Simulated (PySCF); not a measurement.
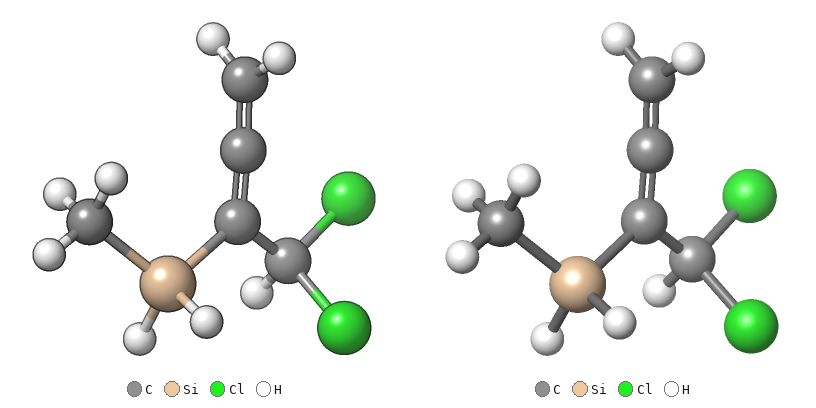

Two views of one molecule.

The geometry was computed by an optimisation with GFN2-xTB. No frequency run is at hand to confirm it as a minimum.

Identify the structure.

It has 16 atoms: 5 carbon, 8 hydrogen, 2 chlorine and 1 silicon (C₅H₈Cl₂Si). Its SMILES string is `C=C=C([SiH2]C)C(Cl)Cl`. It has no ring. Among its groups: C–Cl bond, Si–H bond. The point group is C1. Coordination: 2 C trigonal planar; 1 C linear; 1 Si tetrahedral; 2 C tetrahedral.

The parts below concern this one geometry. Atoms keep their numbers from picture to picture.

### Shape

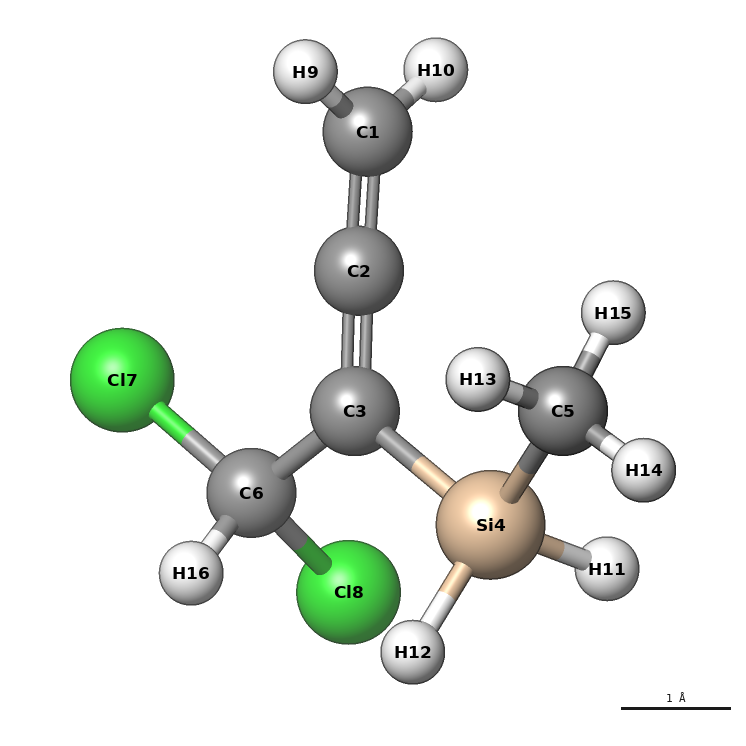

The atoms are numbered. No frequency run is at hand to confirm it as a minimum.

Give the bond lengths.

```
   bond  length (Å)   order
  C1–C2       1.293  double
  C1–H9       1.078  single
 C1–H10       1.078  single
  C2–C3       1.300  double
 C3–Si4       1.902  single
  C3–C6       1.485  single
 Si4–C5       1.894  single
Si4–H11       1.465  single
Si4–H12       1.469  single
 C5–H13       1.086  single
 C5–H14       1.085  single
 C5–H15       1.086  single
 C6–Cl7       1.780  single
 C6–Cl8       1.792  single
 C6–H16       1.092  single
```

### Dipole moment

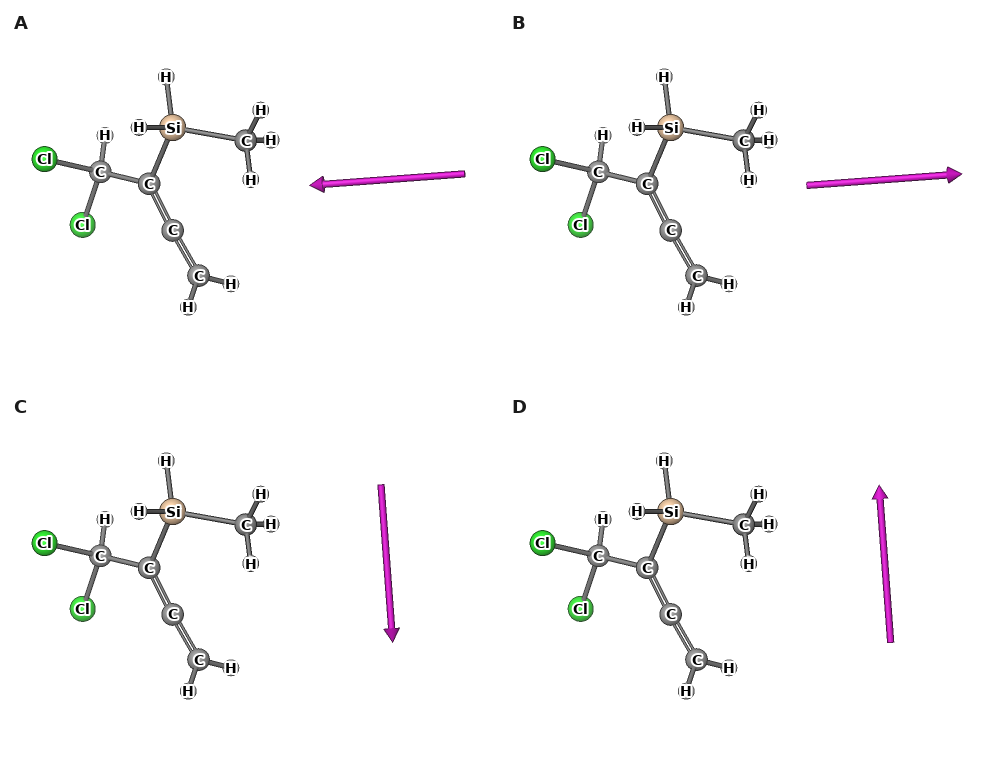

The same molecule four times, each with an arrow. No frequency run is at hand to confirm it as a minimum. Method: B3LYP/pcJ-1, gas phase (PySCF 2.14.0).

**Which arrow points along the dipole moment, from the negative to the positive end?**

B. The dipole moment is 2.69 D.

### Quadrupole coupling

No frequency run is at hand to confirm it as a minimum. Electric field gradients from the ground-state density, B3LYP/pcJ-1 (PySCF 2.14.0), non-relativistic apart from any core potentials.

Give the largest field-gradient component, the quadrupole coupling constant and the asymmetry for 35Cl at Cl7 (Q = −81.7 mb), 35Cl at Cl8 (Q = −81.7 mb).

```csv
atom,V_zz (a.u.),e²qQ/h (MHz),η
Cl7,4.087,−78.5,0.04
Cl8,4.014,−77.1,0.07
```

### Spin–spin coupling

No frequency run is at hand to confirm it as a minimum. Properties computed with B3LYP/pcJ-1 indirect spin-spin coupling, non-relativistic, gas phase (PySCF 2.14.0). Isotopes: 13C, 1H, 29Si.

Give the spin–spin coupling constants of these pairs, with the number of bonds between them: C3/Si4, Si4/H11, Si4/C5, Si4/H12, C2/Si4, Si4/H15, Si4/H13, Si4/H14, Si4/C6, C1/Si4, Si4/H16.

```csv
pair,bonds apart,J (Hz)
"C3, Si4",1,−60.6
"Si4, H11",1,−232.9
"Si4, C5",1,−52.5
"Si4, H12",1,−213.4
"C2, Si4",2,−2.1
"Si4, H15",2,6.5
"Si4, H13",2,6.6
"Si4, H14",2,3.5
"Si4, C6",2,−6.6
"C1, Si4",3,−4.4
"Si4, H16",3,−2.8
```

The geometry is semi-empirical. Around Si such bond lengths and angles can be off by a tenth of an ångström or more and by several degrees, and values that hang on the shape move with them.

The B3LYP/pcJ-1 indirect spin-spin coupling run behind this (16 atoms in its input) took 7.1 min of wall time on one thread of Intel Xeon at 2.5 GHz, with a peak memory of 1.3 GiB. The host was shared, so the time is rough.
